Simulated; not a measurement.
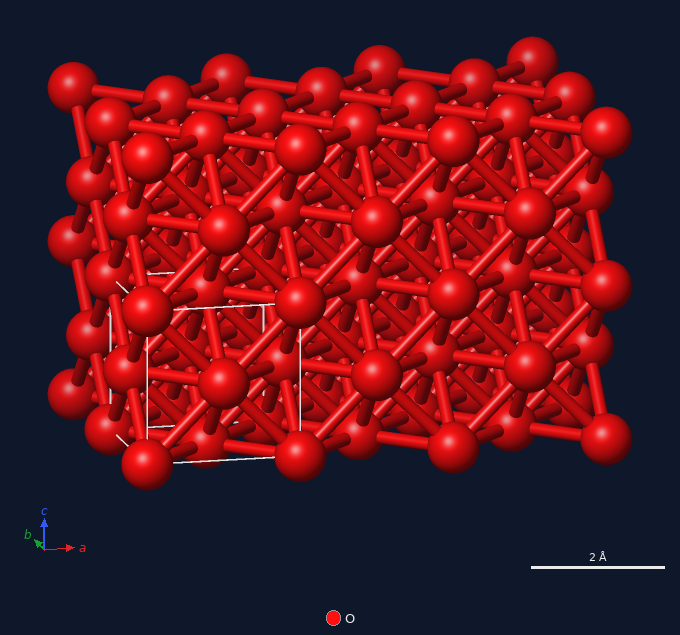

The structure (ball-and-stick view of the cell 4 times as large as that of the calculation, set on its symmetry axes, repeated 3 × 2 × 2, seen slightly off an axis). Near neighbours in the crystal (not all of them lie inside the picture): O has 12 O at 1.67 Å.

## Single-point calculation of O

- system: O (Fm-3m, 1 atom in the cell)
- method: DFT, PBE, PAW with the program's default frozen-core files, scalar-relativistic, no spin polarisation

Its volume is 0.41 times that of the source entry. It belongs to a series of runs on one base structure; here: volume scaled by 0.415, to set the pressure.

**The input**
```yaml
crystal:
  lattice:
    - [0.0, 1.1840548801, 1.1840548801]
    - [1.1840548801, 0.0, 1.1840548801]
    - [1.1840548801, 1.1840548801, 0.0]
  atoms:
    - { symbol: O, position: [0.0, 0.0, 0.0] }
kpoints:
  mp_grid: { grid: [25, 25, 25] }
scf:
  occupations: { method: fermi_dirac, width: 0.05 }
hamiltonian:
  xc: pbe
  pseudopotentials: { kind: paw }
output:
  forces: true
  stress: true
  eigenvalues: true
```

Machine: 1 thread of Intel Xeon (Sapphire Rapids), 64 GiB of memory available, shared host.

Launch command:
```bash
dft run input.yaml --threads 1 --pin off --max-ram 3584MiB --backend cpu --events-out ev --progress --plain --runs-dir out
```

**Output**
```
Engine: dft, x86_64-unknown-linux-gnu
Pseudopotentials: kind: paw
Pseudopotential: O, paw, valence charge 6, recommended cutoff 420 eV (normal), O.paw
Functional definition: PBE
  parameter kappa = 0.804
  parameter beta = 0.06672455060314922
  exchange = pbe_x(kappa = kappa, mu = beta*pi^2/3)
  correlation = pbe_c(beta = beta)
Crystal: 1 atoms, lattice volume = 3.320 Å³
Basis set: ecut = 420 eV, 59 PW (Γ), exchange–correlation on 24×24×24 points (8 copies of the dense FFT grid, shifted against one another)
Bands: 7, of which v1, the nominal top of the filled ones, is band 3 counted from 1 (2 counted from 0)
Symmetry: 48 space group operations
Space group: Fm-3m (ITA 225), of the structure as read, at distance tolerance 1.5e-5 Å
k-points: 455 of 15625
Non-local potential: O, projectors of the file, l = 0: 2, l = 1: 2, l = 2: 1
PAW form: soft (Blöchl's): semilocal exchange-correlation on the pseudo side does not see the compensation charge
PAW one-centre angular grid: O, 110 points (default); XC on 64 Gauss nodes
Initial density: superposition of atomic densities (neutral atoms: chi_scale 0, normalization atom), corrected by the library's trained network
Initial wavefunctions: pseudopotential atomic-orbital guess
Functional: x = pbe(κ = 0.804, μ = 0.2195149727645171), c = pbe(β = 0.06672455060314922)
SCF iter   1: F=—  HF=-556.544133 eV  |F-HF|=—  |Δ(HF+E_count)|=         —  Δρ=5.76e-2  dr2=4.52e-2  ethr=1.77e-3  ⟨swp⟩=4.3  Hψ=21344  notcnv=0
preconditioner: auto → none  [metal: Δε(μ)=0.026 eV  Ē_g=41.999 eV  σ=0.050 eV  W_gap=0.13  n_scr=0 (ndim 8)  ℏωp=49.9 eV  f_vac=0.000  D(μ)=0.34/eV (n_scr^D=0)]
SCF iter   2: F=—  HF=-556.537376 eV  |F-HF|=—  |Δ(HF+E_count)|=   6.76e-3  Δρ=2.19e-2  dr2=6.37e-3  ethr=7.54e-4  ⟨swp⟩=2.0  Hψ=8520  notcnv=0  defer=83
SCF iter   3: F=—  HF=-556.537892 eV  |F-HF|=—  |Δ(HF+E_count)|=   5.16e-4  Δρ=2.78e-3  dr2=6.51e-5  ethr=1.06e-4  ⟨swp⟩=3.0  Hψ=5844  notcnv=0  defer=123
SCF iter   4: F=—  HF=-556.537929 eV  |F-HF|=—  |Δ(HF+E_count)|=   3.64e-5  Δρ=1.38e-4  dr2=2.58e-7  ethr=1.08e-6  ⟨swp⟩=1.0  Hψ=3067  notcnv=0  defer=123
iter 5 did not close the SCF: its close was put off for the readings that it lacked (scf_convergence_deferred on its scf_iter line)
SCF iter   5: F=-556.537928 eV  HF=-556.537928 eV  |F-HF|=7.91e-10  |Δ(HF+E_count)|=   5.41e-8  Δρ=1.25e-5  dr2=9.17e-10  ethr=4.30e-9  ⟨swp⟩=2.4  Hψ=4385  notcnv=0  defer=123
SCF iter   6: F=-556.537928 eV  HF=-556.537928 eV  |F-HF|=2.84e-12  |Δ(HF+E_count)|=  9.73e-10  Δρ=8.76e-7  dr2=9.47e-12  ethr=1.53e-11  ⟨swp⟩=1.8  Hψ=11117  notcnv=0
SCF 1 converged in 6 iterations: F = -556.537928 eV  dr2 = 9.47e-12
  greatest PAW one-centre occupation: 0.945 electrons in one spin orbital (limit 2), on the O atom at site 0 (counted from 0), in its partial waves of l = 0
```

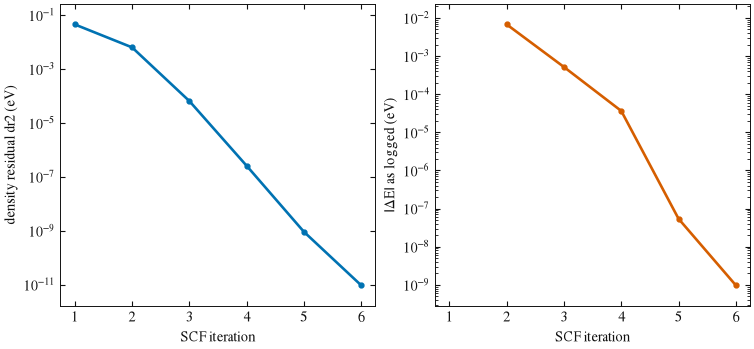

Convergence of the self-consistent field: density residual dr2 and size of the energy change against the SCF iteration. The residual falls at every step.

```
SCF converged after 6 iterations
Free energy (F): -556.537928 eV
Harris-Foulkes:  -556.537928 eV  (|F-HF|=2.84e-12)
Internal energy: -556.535027 eV  (E = F + TS)
E sigma→0 (E₀):  -556.536478 eV
Entropy (-TS):   -0.002902 eV (-2.902 meV/atom)
Fermi energy:    25.486477 eV
--- Per-component energies (eV) ---
  E_band       = 76.675810
  E_kinetic    = 194.412576
  E_local      = -95.995297  (includes V_loc(G=0)·N_el)
  E_nonlocal   = 51.865420
  E_hartree    = 31.291585
  E_xc         = -78.161762
  E_vxc        = -100.306183  (∫ρ·V_xc dr)
  E_paw        = -158.128949  (= ΣΔE_a)
  E_vpaw       = -35.886212  (= ΣTr[D̂ρ^β])
  E_aug_tail   = 0.002310  (compensation charges beyond the density's cutoff)
  E_ewald      = -501.820909
  E_smearing   = -0.002902  (= −TS)
  E_closure    = 0.000000  (closes the sum)
  Σ components = -556.537928   (vs F -556.537928, Δ=0.00e0)
--- Forces (eV/Å), atoms counted from 1 ---
  atom   1  O     -0.00000000    -0.00000000    -0.00000000
  max |Σ_I F_I| component: 7.19e-33 eV/Å
--- Stress (GPa, compression-positive) ---
      837.369205       0.000000      -0.000000
        0.000000     837.369205      -0.000000
       -0.000000       0.000000     837.369205
  P = ⅓ Tr σ = 837.3692 GPa (8373.692 kbar)
--- Band table (eV; the first three rows and the last of 455) ---
  k-point 0: bands = ["-11.3180", "31.4406", "31.4406", "31.4406", "69.6801", "72.9166", "72.9166"]
  k-point 1: bands = ["-11.2120", "31.1561", "31.3935", "31.3935", "69.6687", "71.5280", "73.0621"]
  k-point 2: bands = ["-10.8941", "30.3123", "31.2550", "31.2550", "69.1446", "69.6434", "73.4557"]
  k-point 454: bands = ["10.4892", "14.1122", "14.8108", "19.4494", "53.0422", "65.6810", "67.5522"]
```

**Summary**

```csv
quantity,value
outcome,converged
space group (tolerance 0.01 Å),Fm-3m (225)
electrons treated,6
free energy,−556.5379 eV
Fermi energy,25.486 eV
pressure,837.37 GPa
largest force (length of the vector),under 0.001 eV/Å
wall time,1.2 s
peak memory,0.29 GiB
```

**Notes**

The cell is under a pressure of 837 GPa at this level, so it is not at its equilibrium volume.
